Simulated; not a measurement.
**C$_{2}$H$_{2}$AlClO: density, localisation and related maps**

The calculation's input:

```
crystal:
  periodic: [false, false, false]
  atoms:
    - {symbol: Cl, position_ang: [-2.157156, -2.403221, 0.308389]}
    - {symbol: Al, position_ang: [-0.774181, -0.876683, 0.090213]}
    - {symbol: C, position_ang: [0.339110, 0.462273, 0.803817]}
    - {symbol: C, position_ang: [0.621783, 0.616512, -0.506895]}
    - {symbol: O, position_ang: [-0.031781, -0.225056, -1.374778]}
    - {symbol: H, position_ang: [0.759940, 1.035039, 1.612813]}
    - {symbol: H, position_ang: [1.303685, 1.323135, -0.979158]}
basis:
  gaussian: {orbitals: def2-TZVPP}
hamiltonian: {xc: pbe0, dispersion: d4}
output: {orbitals: {seedname: orbitals}}
```

Run with:

```sh
dft run in.yaml --threads 2 --pin off --events-out ev --progress --plain --max-ram 4352MiB
```

Geometry: PBE0-D4/def2-TZVP.

The calculation used RKS PBE0-D4/def2-TZVPP.

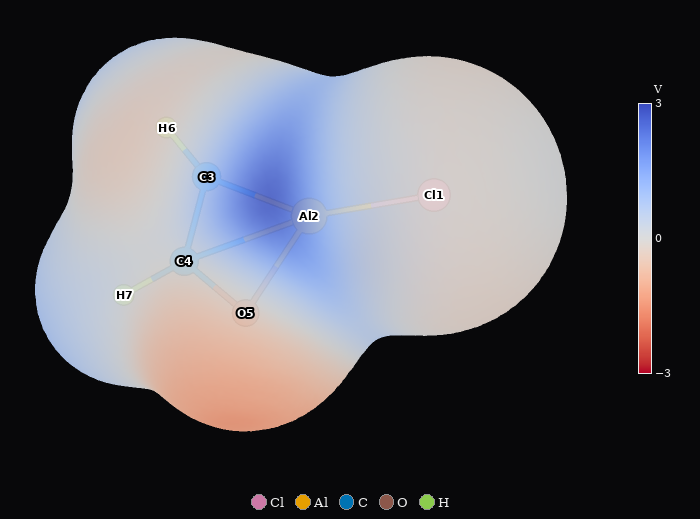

Figure 1. The electrostatic potential painted on the density surface at 0.001 e/bohr³, seen at a tilt; red is negative and blue positive.

Question: Which sites attract a positive test charge, and which a negative one?

Answer: A positive charge is drawn to the negative regions and a negative charge to the positive ones. The most negative region (about −1.3 V) lies over O5, the most positive (about +2.5 V) over Al2. O5 is a likely acceptor of a hydrogen bond.

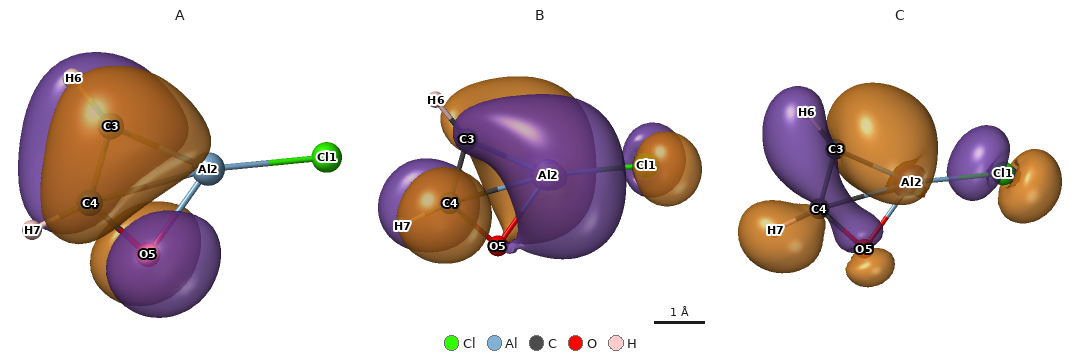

Figure 2. Three frontier orbitals at ±0.08 Å⁻³ᐟ² (orange and purple are the two phases), in no order.

Question: Which picture is the HOMO−1, the HOMO and the LUMO?

Answer: C is the HOMO−1 (−8.65 eV). By Hirshfeld shares it lies mainly on C3 (about 45 %), Al2 (about 20 %), C4 (about 10 %) and Cl1 (about 10 %); it is symmetric in the molecular plane (an in-plane orbital: σ, lone-pair or in-plane π type). A is the HOMO (−6.90 eV). By Hirshfeld shares it lies mainly on C3 (about 40 %), O5 (about 30 %) and C4 (about 20 %); it changes sign across the molecular plane (π type); π-bonding across Al2–C4 and C3–C4; π-antibonding (a node) across C4–O5. B is the LUMO (−1.15 eV). By Hirshfeld shares it lies mainly on Al2 (about 50 %), C4 (about 20 %), C3 (about 10 %) and Cl1 (about 10 %); it changes sign across the molecular plane (π type); π-antibonding (a node) across Al2–C4 and C3–C4.

Question: What is the HOMO–LUMO gap?

Answer: 5.75 eV between the orbital energies.

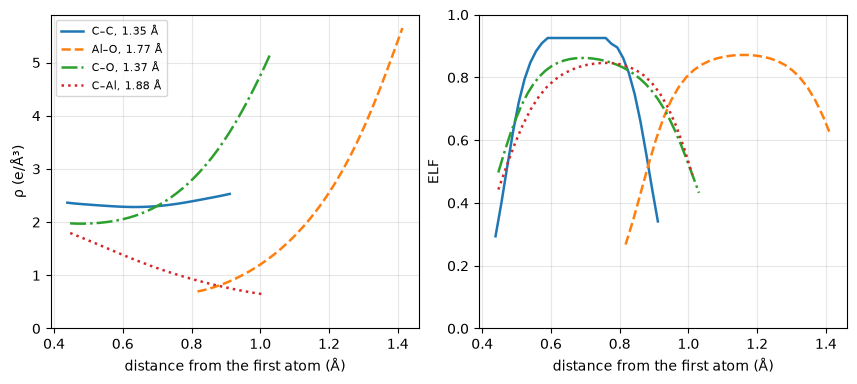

Figure 3. Electron density and ELF along straight lines between neighbouring atoms. The curves leave out the atomic cores.

Question: What can be read from the curves?

Answer: C–C (1.35 Å): ρ is about 2.3 e/Å³ halfway; the ELF peaks at about 0.95 between the atoms: a covalent bond.
Al–O (1.77 Å): ρ at the midpoint is about 0.82 e/Å³; the ELF peaks at about 0.85 in the valence shell of O, 0.6 Å from its nucleus, and is about 0.50 at the midpoint.
C–O (1.37 Å): ρ is about 2.3 e/Å³ halfway, with its minimum of 2 e/Å³ about 0.5 Å from C; the ELF peaks at about 0.85 between the atoms, as expected for a polar covalent bond.
C–Al (1.88 Å): ρ at the midpoint is about 0.72 e/Å³; the ELF peaks at about 0.85 in the valence shell of C, 0.8 Å from its nucleus, and is about 0.70 at the midpoint.

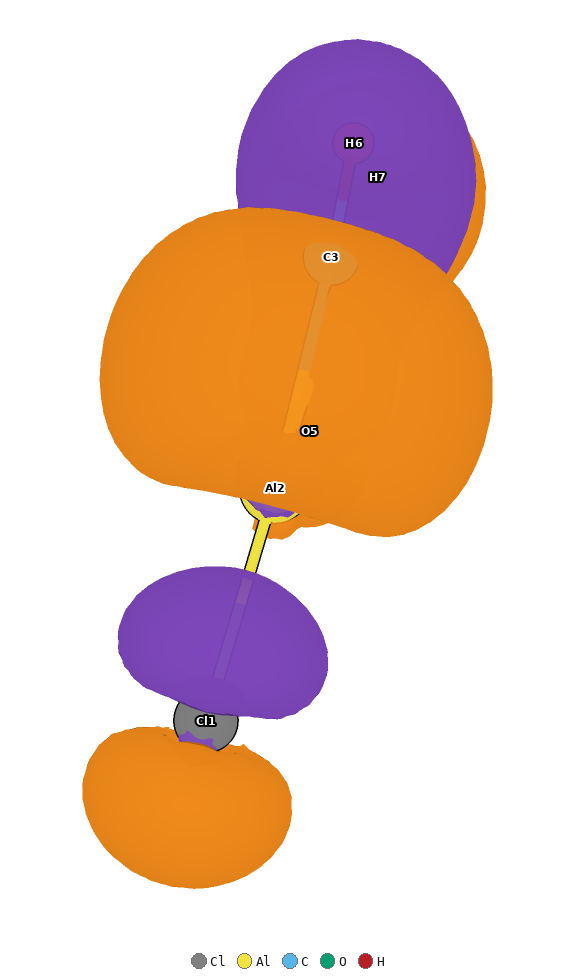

Figure 4. The HOMO−1 at ±0.08 Å⁻³ᐟ² (orange and purple are the two phases), seen at an oblique angle.

Question: Where does this orbital lie, and at what energy?

Answer: It lies mainly on C3 (about 45 %), Al2 (about 20 %), C4 (about 10 %) and Cl1 (about 10 %); it is symmetric in the molecular plane (an in-plane orbital: σ, lone-pair or in-plane π type). Its energy is −8.65 eV.

Timing: the PBE0-D4/def2-TZVPP single point behind this (7 atoms in its input) took 3.2 s on 2 threads of Arm Neoverse V2. The host was shared with other jobs. The program was a development build.
